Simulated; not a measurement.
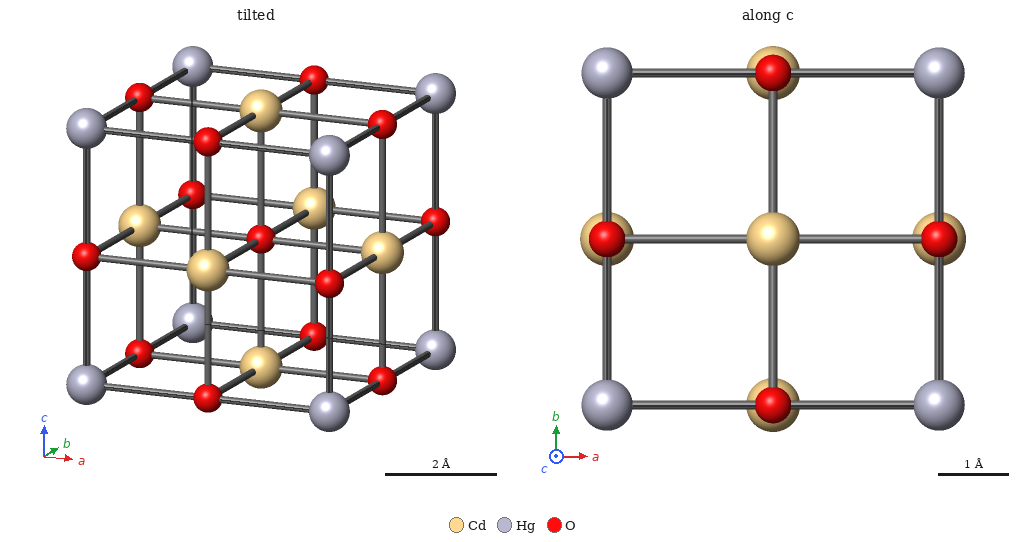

A ball-and-stick rendering, viewed slightly off an axis and along the c axis. The edges of the conventional unit cell are marked.

Cd₃HgO₄, space group Pm-3m (No. 221), a = 4.809 Å, b = 4.809 Å, c = 4.809 Å, α = 90.00°, β = 90.00°, γ = 90.00°. It goes back to a structure type filled with these elements by a generator (whether the compound takes this form wasn't checked). Earlier steps of the study, as a rule a relaxation of our own, may have changed the cell and positions, so they can lie some per cent off the listed ones. It was run through an electronic-structure code as a DFT input.

This one geometry was computed with an electronic-structure code (DFT, plane waves, PAW) at four levels of theory: PBE with spin-orbit coupling, PBE, r2SCAN and LDA.

**Which level gives the highest pressure at this volume, and what does that say about its equilibrium volume?**

Highest: PBE with spin-orbit coupling (-0.1 GPa) and PBE (0.0 GPa), which points to the largest equilibrium volume. Lowest, with the smallest volume: LDA (-11.1 GPa). Levels within 0.5 GPa of each other can't be told apart.

**How does the band gap change with the level of theory?**

All levels give a metal, though semilocal functionals underestimate gaps and can close a small one.

**Collect the results in a table.**

| level | cutoff (eV) | k-mesh of the run's cell | gap (eV) | pressure (GPa) |
| --- | --- | --- | --- | --- |
| PBE with spin-orbit coupling | 420 | 8×8×8 | metal | -0.1 |
| PBE | 420 | 8×8×8 | metal | 0.0 |
| r2SCAN | 500 | 8×8×8 | metal | -5.1 |
| LDA | 420 | 8×8×8 | metal | -11.1 |

Gaps are taken on the k-mesh, the band path or extra points of each run.

Wall times with 8 atoms in the input: LDA single point, 15 s; PBE single point, 15 s; r2SCAN single point, 20 s; PBE single point with spin-orbit coupling, 39 s. They ran on 4 threads of Intel Xeon 6975P-C (Granite Rapids). Launch command: `dft run input.yaml --threads 4 --pin off --max-ram 8192MiB --backend cpu --events-out ev --progress --plain --runs-dir out`. The times give a sense of scale, and aren't a controlled comparison. The hosts were shared, so the times are rough. The program was a development build.
